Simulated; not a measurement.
# Run report: Au, geometry relaxation

The run: geometry relaxation of Au (1 atom in the cell). Method and program: DFT, PBE, dispersion d3bjatm, plane waves, PAW, no spin polarisation.

Figures and captions count atoms from 1; the log counts them from 0 in places.

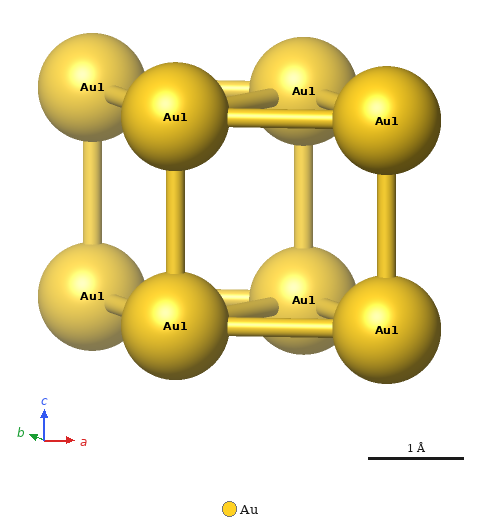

**Figure 1.** The input geometry (ball-and-stick view of the cell of the calculation, seen slightly off an axis; atoms are numbered from 1 in the order of the input). Near neighbours in the crystal (not all of them lie inside the picture): Au has 8 Au at 2.22 to 2.24 Å.

Summary:

```json
{"quantity": "outcome", "value": "converged"}
{"quantity": "space group (tolerance 0.01 Å)", "value": "P6/mmm (191)"}
{"quantity": "electrons treated", "value": "19"}
{"quantity": "free energy", "value": "−13141.7405 eV"}
{"quantity": "Fermi energy", "value": "42.222 eV"}
{"quantity": "pressure", "value": "558.79 GPa"}
{"quantity": "final volume", "value": "9.67 Å³"}
{"quantity": "largest force (length of the vector) at the end", "value": "under 0.001 eV/Å"}
{"quantity": "final cell", "value": "a = 2.265 Å, b = 2.265 Å, c = 2.177 Å, α = 90.00°, β = 90.00°, γ = 120.00°"}
{"quantity": "hardware", "value": "1 thread of Intel Xeon (Sapphire Rapids), 64 GiB of memory available, shared host"}
{"quantity": "wall time", "value": "8.9 s"}
{"quantity": "peak memory", "value": "0.35 GiB"}
```

Notes:

Settings chosen away from the usual ones: hamiltonian.dispersion = "d3bjatm", scf.occupations.method = "gaussian", scf.occupations.width = 0.005. Spin–orbit coupling is left out, which matters for Au. The cell is under a pressure of 559 GPa at this level, so it is not at its equilibrium volume.

The input:
```yaml
crystal:
  lattice:
    - [2.2408403644, 0.0, 0.0]
    - [-1.1204201822, 1.9406246814, 0.0]
    - [0.0, 0.0, 2.2243028077]
  atoms:
    - { symbol: Au, position: [0.0, 0.0, 0.0] }
kpoints:
  mp_grid: { grid: [15, 15, 14] }
scf:
  occupations: { method: gaussian, width: 0.005 }
hamiltonian:
  xc: pbe
  pseudopotentials: { kind: paw }
  dispersion: d3bjatm
output:
  forces: true
  stress: true
relax:
  f_tol: 0.005
  max_steps: 30
  cell: { stress_tol: 0.53, fix: [volume] }
```

Run as:
```bash
dft run input.yaml --threads 1 --pin off --max-ram 2048MiB --backend cpu --events-out ev --progress --plain --runs-dir out
```

Output:
```
Engine: dft, x86_64-unknown-linux-gnu
Pseudopotentials: kind: paw
Pseudopotential: Au, paw, valence charge 19, recommended cutoff 420 eV (normal), Au.paw
Functional definition: PBE
  parameter kappa = 0.804
  parameter beta = 0.06672455060314922
  exchange = pbe_x(kappa = kappa, mu = beta*pi^2/3)
  correlation = pbe_c(beta = beta)
Crystal: 1 atoms, lattice volume = 9.673 Å³
Basis set: ecut = 420 eV, 199 PW (Γ), exchange–correlation on 30×30×30 points (8 copies of the dense FFT grid, shifted against one another)
Bands: 14, of which v1, the nominal top of the filled ones, is band 10 counted from 1 (9 counted from 0)
Symmetry: 24 space group operations
Space group: P6/mmm (ITA 191), of the structure as read, at distance tolerance 2.1e-5 Å
k-points: 216 of 3150
Non-local potential: Au, projectors of the file, l = 0: 3, l = 1: 2, l = 2: 2, l = 3: 1
PAW form: soft (Blöchl's): semilocal exchange-correlation on the pseudo side does not see the compensation charge
PAW one-centre angular grid: Au, 590 points (default); XC on 64 Gauss nodes
Initial density: superposition of atomic densities (neutral atoms: chi_scale 0, normalization atom), corrected by the library's trained network
Initial wavefunctions: pseudopotential atomic-orbital guess
Functional: x = pbe(κ = 0.804, μ = 0.2195149727645171), c = pbe(β = 0.06672455060314922)
SCF iter   1: F=—  HF=-13141.660004 eV  |F-HF|=—  |Δ(HF+E_count)|=         —  Δρ=1.74e-2  dr2=9.79e-3  ethr=1.77e-3  ⟨swp⟩=5.9  Hψ=16199  notcnv=0
preconditioner: auto → none  [metal: Δε(μ)=0.001 eV  Ē_g=24.047 eV  σ=0.005 eV  W_gap=0.10  n_scr=2 (ndim 8)  ℏωp=39.6 eV  f_vac=0.000  D(μ)=2.05/eV (n_scr^D=28)  sad-step TF]
SCF iter   2: F=—  HF=-13141.658282 eV  |F-HF|=—  |Δ(HF+E_count)|=   1.72e-3  Δρ=9.40e-3  dr2=3.48e-3  ethr=5.15e-5  ⟨swp⟩=2.0  Hψ=5596  notcnv=0  defer=86
SCF iter   3: F=—  HF=-13141.657906 eV  |F-HF|=—  |Δ(HF+E_count)|=   3.75e-4  Δρ=9.70e-4  dr2=4.23e-5  ethr=1.83e-5  ⟨swp⟩=2.8  Hψ=5350  notcnv=0  defer=103
SCF iter   4: F=—  HF=-13141.657901 eV  |F-HF|=—  |Δ(HF+E_count)|=   5.23e-6  Δρ=2.19e-4  dr2=1.77e-6  ethr=2.23e-7  ⟨swp⟩=2.2  Hψ=4875  notcnv=0  defer=103
SCF iter   5: F=—  HF=-13141.657902 eV  |F-HF|=—  |Δ(HF+E_count)|=   9.91e-7  Δρ=8.33e-5  dr2=4.62e-7  ethr=9.32e-9  ⟨swp⟩=2.0  Hψ=4798  notcnv=0  defer=103
SCF iter   6: F=-13141.657902 eV  HF=-13141.657902 eV  |F-HF|=5.46e-9  |Δ(HF+E_count)|=   2.06e-7  Δρ=1.77e-5  dr2=8.91e-9  ethr=5.26e-10  ⟨swp⟩=2.9  Hψ=11306  notcnv=0
SCF 1 converged in 6 iterations: F = -13141.657902 eV  dr2 = 8.91e-9
  greatest PAW one-centre occupation: 1.001 electrons in one spin orbital (limit 2), on the Au atom at site 0 (counted from 0), in its partial waves of l = 1
relax step   1: F+E_penalty+E_count = -13141.65790185 eV  Δ(F+E_penalty+E_count) = +0.000e0 eV  max|allowed force component| = 0.000e0 eV/Å  Δτ_max = 0.0000 Å  P = +564.234 GPa  Ω = 9.673 Å³  fix = [volume]  reactions: volume +564.234 GPa  (6 SCF iters, dr2 threshold 1.00e-7 eV, accepted)
Initial density: handed on by an earlier stage of this run
Initial wavefunctions: those handed on with the density
iter 1 solved again at ethr=4.38e-6 eV; its pass at ethr=3.10e-3 eV (dr2=8.32e-4 eV) is discarded
SCF iter   1: F=—  HF=-13141.581710 eV  |F-HF|=—  |Δ(HF+E_count)|=         —  Δρ=5.89e-3  dr2=7.40e-4  ethr=4.38e-6  ⟨swp⟩=2.1  Hψ=23824  notcnv=0
preconditioner: auto → none  [insulator: Δε(μ)=0.134 eV  Ē_g=24.012 eV  σ=0.005 eV  W_gap=0.79  n_scr=2 (ndim 8)  ℏωp=39.6 eV  f_vac=0.000  D(μ)=1.24/eV (n_scr^D=20)  ε∞_Penn≈3.7]
SCF iter   2: F=—  HF=-13141.581984 eV  |F-HF|=—  |Δ(HF+E_count)|=   2.74e-4  Δρ=2.78e-3  dr2=1.20e-4  ethr=3.90e-6  ⟨swp⟩=2.5  Hψ=5014  notcnv=0
SCF iter   3: F=—  HF=-13141.582118 eV  |F-HF|=—  |Δ(HF+E_count)|=   1.34e-4  Δρ=4.13e-4  dr2=4.89e-6  ethr=6.33e-7  ⟨swp⟩=2.4  Hψ=4999  notcnv=0
SCF iter   4: F=—  HF=-13141.582127 eV  |F-HF|=—  |Δ(HF+E_count)|=   8.56e-6  Δρ=6.36e-5  dr2=9.82e-8  ethr=5.26e-10  ⟨swp⟩=3.5  Hψ=12376  notcnv=0
SCF iter   5: F=-13141.582127 eV  HF=-13141.582127 eV  |F-HF|=1.39e-9  |Δ(HF+E_count)|=   7.93e-8  Δρ=1.00e-5  dr2=1.91e-9  ethr=5.17e-10  ⟨swp⟩=2.2  Hψ=10338  notcnv=0
SCF 2 converged in 5 iterations: F = -13141.582127 eV  dr2 = 1.91e-9
  greatest PAW one-centre occupation: 1.002 electrons in one spin orbital (limit 2), on the Au atom at site 0 (counted from 0), in its partial waves of l = 1
relax step   2: F+E_penalty+E_count = -13141.58212690 eV  Δ(F+E_penalty+E_count) = +7.577e-2 eV  max|allowed force component| = 0.000e0 eV/Å  Δτ_max = 0.0000 Å  P = +562.393 GPa  Ω = 9.673 Å³  energy of the carried Pulay correction = -4.368e-5 eV  fix = [volume]  (5 SCF iters, dr2 threshold 1.00e-7 eV, rejected (line search))
iter 1 solved again at ethr=3.04e-6 eV; its pass at ethr=3.10e-3 eV (dr2=5.77e-4 eV) is discarded
SCF iter   1: F=—  HF=-13141.739881 eV  |F-HF|=—  |Δ(HF+E_count)|=         —  Δρ=4.32e-3  dr2=5.28e-4  ethr=3.04e-6  ⟨swp⟩=2.1  Hψ=23379  notcnv=0
preconditioner: auto → none  [insulator: Δε(μ)=0.070 eV  Ē_g=24.040 eV  σ=0.005 eV  W_gap=0.58  n_scr=2 (ndim 8)  ℏωp=39.6 eV  f_vac=0.000  D(μ)=0.84/eV (n_scr^D=8)  ε∞_Penn≈3.7]
SCF iter   2: F=—  HF=-13141.739900 eV  |F-HF|=—  |Δ(HF+E_count)|=   1.87e-5  Δρ=1.88e-3  dr2=5.38e-5  ethr=2.78e-6  ⟨swp⟩=2.2  Hψ=4980  notcnv=0
SCF iter   3: F=—  HF=-13141.739952 eV  |F-HF|=—  |Δ(HF+E_count)|=   5.20e-5  Δρ=5.21e-4  dr2=4.46e-6  ethr=2.83e-7  ⟨swp⟩=1.4  Hψ=3257  notcnv=0
SCF iter   4: F=—  HF=-13141.739955 eV  |F-HF|=—  |Δ(HF+E_count)|=   3.39e-6  Δρ=4.20e-5  dr2=3.74e-8  ethr=2.35e-8  ⟨swp⟩=2.5  Hψ=4269  notcnv=0
SCF iter   5: F=—  HF=-13141.739957 eV  |F-HF|=—  |Δ(HF+E_count)|=   1.41e-6  Δρ=5.63e-6  dr2=6.78e-10  ethr=5.91e-12  ⟨swp⟩=3.3  Hψ=12107  notcnv=0
SCF iter   6: F=-13141.739957 eV  HF=-13141.739957 eV  |F-HF|=3.64e-12  |Δ(HF+E_count)|=  4.13e-10  Δρ=2.03e-7  dr2=9.47e-13  ethr=3.57e-12  ⟨swp⟩=2.0  Hψ=9593  notcnv=0
SCF 3 converged in 6 iterations: F = -13141.739957 eV  dr2 = 9.47e-13
relax step   3: F+E_penalty+E_count = -13141.73995663 eV  Δ(F+E_penalty+E_count) = -8.205e-2 eV  max|allowed force component| = 0.000e0 eV/Å  Δτ_max = 0.0000 Å  P = +558.948 GPa  Ω = 9.673 Å³  energy of the carried Pulay correction = -1.752e-5 eV  fix = [volume]  reactions: volume +558.948 GPa  (6 SCF iters, accepted)
iter 1 solved again at ethr=2.38e-8 eV; its pass at ethr=3.10e-3 eV (dr2=4.52e-6 eV) is discarded
SCF iter   1: F=—  HF=-13141.740455 eV  |F-HF|=—  |Δ(HF+E_count)|=         —  Δρ=2.96e-4  dr2=1.83e-6  ethr=2.38e-8  ⟨swp⟩=3.1  Hψ=21347  notcnv=0
preconditioner: auto → none  [insulator: Δε(μ)=0.114 eV  Ē_g=24.044 eV  σ=0.005 eV  W_gap=0.82  n_scr=2 (ndim 8)  ℏωp=39.6 eV  f_vac=0.000  D(μ)=1.42/eV (n_scr^D=20)  ε∞_Penn≈3.7]
SCF iter   2: F=—  HF=-13141.740468 eV  |F-HF|=—  |Δ(HF+E_count)|=   1.34e-5  Δρ=1.34e-4  dr2=2.56e-7  ethr=9.64e-9  ⟨swp⟩=2.5  Hψ=4237  notcnv=0
SCF iter   3: F=-13141.740469 eV  HF=-13141.740469 eV  |F-HF|=6.86e-9  |Δ(HF+E_count)|=   1.64e-7  Δρ=3.04e-5  dr2=1.88e-8  ethr=5.26e-10  ⟨swp⟩=4.0  Hψ=9003  notcnv=0
SCF 4 converged in 3 iterations: F = -13141.740469 eV  dr2 = 1.88e-8
relax step   4: F+E_penalty+E_count = -13141.74046858 eV  Δ(F+E_penalty+E_count) = -5.119e-4 eV  max|allowed force component| = 0.000e0 eV/Å  Δτ_max = 0.0000 Å  P = +558.766 GPa  Ω = 9.673 Å³  energy of the carried Pulay correction = -1.913e-5 eV  fix = [volume]  reactions: volume +558.766 GPa  (3 SCF iters, dr2 threshold 1.00e-7 eV, accepted)
iter 1 solved again at ethr=5.02e-10 eV; its pass at ethr=3.10e-3 eV (dr2=9.53e-8 eV) is discarded
SCF iter   1: F=—  HF=-13141.740460 eV  |F-HF|=—  |Δ(HF+E_count)|=         —  Δρ=3.74e-5  dr2=4.99e-8  ethr=5.02e-10  ⟨swp⟩=2.5  Hψ=19785  notcnv=0
preconditioner: auto → none  [insulator: Δε(μ)=0.111 eV  Ē_g=24.044 eV  σ=0.005 eV  W_gap=0.72  n_scr=2 (ndim 8)  ℏωp=39.6 eV  f_vac=0.000  D(μ)=1.30/eV (n_scr^D=20)  ε∞_Penn≈3.7]
SCF iter   2: F=-13141.740473 eV  HF=-13141.740473 eV  |F-HF|=9.02e-10  |Δ(HF+E_count)|=   1.32e-5  Δρ=1.22e-5  dr2=3.51e-9  ethr=2.62e-10  ⟨swp⟩=4.3  Hψ=9166  notcnv=0
SCF 5 converged in 2 iterations: F = -13141.740473 eV  dr2 = 3.51e-9
relax step   5: F+E_penalty+E_count = -13141.74047317 eV  Δ(F+E_penalty+E_count) = -4.593e-6 eV  max|allowed force component| = 0.000e0 eV/Å  Δτ_max = 0.0000 Å  P = +558.789 GPa  Ω = 9.673 Å³  energy of the carried Pulay correction = -1.900e-5 eV  fix = [volume]  reactions: volume +558.789 GPa  (2 SCF iters, dr2 threshold 1.00e-7 eV, accepted)
Basis set: ecut = 420 eV, 199 PW (Γ), exchange–correlation on 32×32×30 points (8 copies of the dense FFT grid, shifted against one another)
Initial wavefunctions: pseudopotential atomic-orbital guess (no wavefunctions were taken with the density)
iter 1 solved again at ethr=1.37e-8 eV; its pass at ethr=3.10e-3 eV (dr2=2.61e-6 eV) is discarded
SCF iter   1: F=—  HF=-13141.740489 eV  |F-HF|=—  |Δ(HF+E_count)|=         —  Δρ=9.29e-5  dr2=1.17e-7  ethr=1.37e-8  ⟨swp⟩=3.2  Hψ=24924  notcnv=0
SCF iter   2: F=—  HF=-13141.740501 eV  |F-HF|=—  |Δ(HF+E_count)|=   1.23e-5  Δρ=4.31e-5  dr2=2.11e-8  ethr=6.16e-10  ⟨swp⟩=2.2  Hψ=4547  notcnv=0
SCF iter   3: F=-13141.740501 eV  HF=-13141.740501 eV  |F-HF|=4.98e-10  |Δ(HF+E_count)|=   4.11e-8  Δρ=4.80e-6  dr2=3.58e-10  ethr=5.91e-12  ⟨swp⟩=3.0  Hψ=11557  notcnv=0
SCF 6 converged in 3 iterations: F = -13141.740501 eV  dr2 = 3.58e-10
relax step   6: F+E_penalty+E_count = -13141.74050106 eV  Δ(F+E_penalty+E_count) = -2.789e-5 eV  max|allowed force component| = 0.000e0 eV/Å  Δτ_max = 0.0000 Å  P = +558.786 GPa  Ω = 9.673 Å³  fix = [volume]  reactions: volume +558.786 GPa  stress off target by 8.86e-2 GPa on what of the cell is left free  SCF on the basis re-selected at this cell (its energy is not comparable with the rows above)  (3 SCF iters)
```

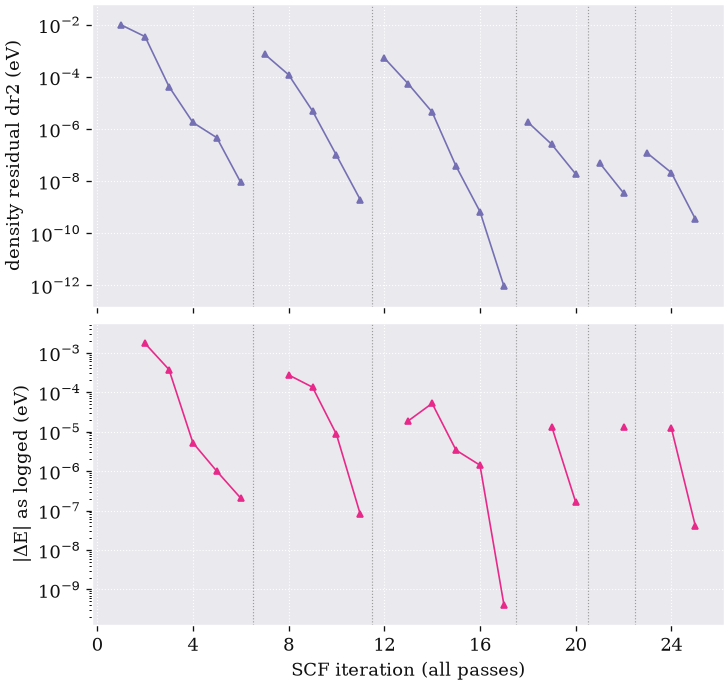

**Figure 2.** Convergence of the self-consistent field: density residual dr2 and size of the energy change against the SCF iteration. The dotted lines part the SCF passes of the relaxation: geometry steps, rejected trials and re-solves on a re-selected basis. The 6 passes take 2 to 6 iterations each, 25 in all.

```
basis re-selected at this cell: Δ(F+E_penalty+E_count) = -2.789e-5 eV, ΔP = -0.003 GPa vs the last step (what re-selecting the basis moved, of the pressure what is left beyond the Pulay correction that the steps carried, after the strain that the cell walked since its last selection, with what the two solves' SCF thresholds leave and, on support functions, any second-order correction that the steps lacked; it is no measure of the basis error at this ecutwfc). The dense FFT grid was sized anew with the basis: this SCF ran on 16×16×15 points, the steps before it on 15×15×15, so part of this shift can come from that change (see relax.cell in the input reference). This SCF's stress stands 8.86e-2 GPa from its target on what of the cell is left free (relax.cell.stress_tol is 5.30e-1 GPa) and its largest allowed force component is 0.00e0 eV/Å (relax.f_tol is 5.00e-3 eV/Å): within both
SCF converged after 3 iterations
Free energy (F): -13141.740501 eV
Harris-Foulkes:  -13141.740501 eV  (|F-HF|=4.98e-10)
Internal energy: -13141.740485 eV  (E = F + TS)
E sigma→0 (E₀):  -13141.740493 eV
Entropy (-TS):   -0.000016 eV (-0.016 meV/atom)
Fermi energy:    42.221751 eV
--- Per-component energies (eV) ---
  E_band       = 124.003819
  E_kinetic    = 641.390070
  E_local      = -904.416801  (includes V_loc(G=0)·N_el)
  E_nonlocal   = 77.293523
  E_hartree    = 483.506908
  E_xc         = -238.859078
  E_vxc        = -290.012781  (∫ρ·V_xc dr)
  E_paw        = -9711.422666  (= ΣΔE_a)
  E_vpaw       = -367.265891  (= ΣTr[D̂ρ^β])
  E_aug_tail   = 0.001495  (compensation charges beyond the density's cutoff)
  E_ewald      = -3488.307032
  E_disp       = -0.926904  (pairwise vdW)
  E_smearing   = -0.000016  (= −TS)
  E_closure    = 0.000000  (closes the sum)
  Σ components = -13141.740501   (vs F -13141.740501, Δ=0.00e0)
--- Forces (eV/Å), atoms counted from 1 ---
  atom   1  Au     0.00000000    -0.00000000     0.00000000
  max |Σ_I F_I| component: 1.97e-31 eV/Å
--- Stress (GPa, compression-positive) ---
      558.741280      -0.000000      -0.000000
       -0.000000     558.741280      -0.000000
       -0.000000      -0.000000     558.874188
  P = ⅓ Tr σ = 558.7856 GPa (5587.856 kbar)
--- Relaxed structure (5 steps of the walk, 4 accepted, 1 SCFs on fresh bases) ---
  F+E_penalty+E_count = -13141.74050106 eV   max|allowed force component| = 0.000e0 eV/Å   (the final SCF, on the basis selected at the relaxed cell)
  cell:  # Å, volume = 9.6727 Å³
    - [2.265055475892285, 0.0, 0.0]
    - [-1.1325277379461425, 1.96159558310377, 0.0]
    - [0.0, 0.0, 2.1769981564843257]
  atoms:
    - { symbol: Au, position: [0.0, 0.0, 0.0] }
```

Trajectory as extended XYZ (Å, eV, eV/Å), 6 frames, from step=1 to step=6:
```
1
Lattice="2.2408 0.0000 0.0000 -1.1204 1.9406 0.0000 0.0000 0.0000 2.2243" Properties=species:S:1:pos:R:3:forces:R:3 step=1 energy=-13141.65790 pressure_GPa=564.23
Au    0.0000    0.0000    0.0000    0.0000   0.0000   0.0000
1
Lattice="2.2977 0.0000 0.0000 -1.1488 1.9898 0.0000 0.0000 0.0000 2.1156" Properties=species:S:1:pos:R:3:forces:R:3 step=2 energy=-13141.58213 pressure_GPa=562.39 accepted=F
Au    0.0000    0.0000    0.0000    0.0000   0.0000   0.0000
1
Lattice="2.2631 0.0000 0.0000 -1.1316 1.9599 0.0000 0.0000 0.0000 2.1807" Properties=species:S:1:pos:R:3:forces:R:3 step=3 energy=-13141.73996 pressure_GPa=558.95
Au    0.0000    0.0000    0.0000    0.0000   0.0000   0.0000
1
Lattice="2.2652 0.0000 0.0000 -1.1326 1.9617 0.0000 0.0000 0.0000 2.1767" Properties=species:S:1:pos:R:3:forces:R:3 step=4 energy=-13141.74047 pressure_GPa=558.77
Au    0.0000    0.0000    0.0000    0.0000   0.0000   0.0000
1
Lattice="2.2651 0.0000 0.0000 -1.1325 1.9616 0.0000 0.0000 0.0000 2.1770" Properties=species:S:1:pos:R:3:forces:R:3 step=5 energy=-13141.74047 pressure_GPa=558.79
Au    0.0000    0.0000    0.0000    0.0000   0.0000   0.0000
1
Lattice="2.2651 0.0000 0.0000 -1.1325 1.9616 0.0000 0.0000 0.0000 2.1770" Properties=species:S:1:pos:R:3:forces:R:3 step=6 energy=-13141.74050 pressure_GPa=558.79
Au    0.0000    0.0000    0.0000    0.0000   0.0000   0.0000
```
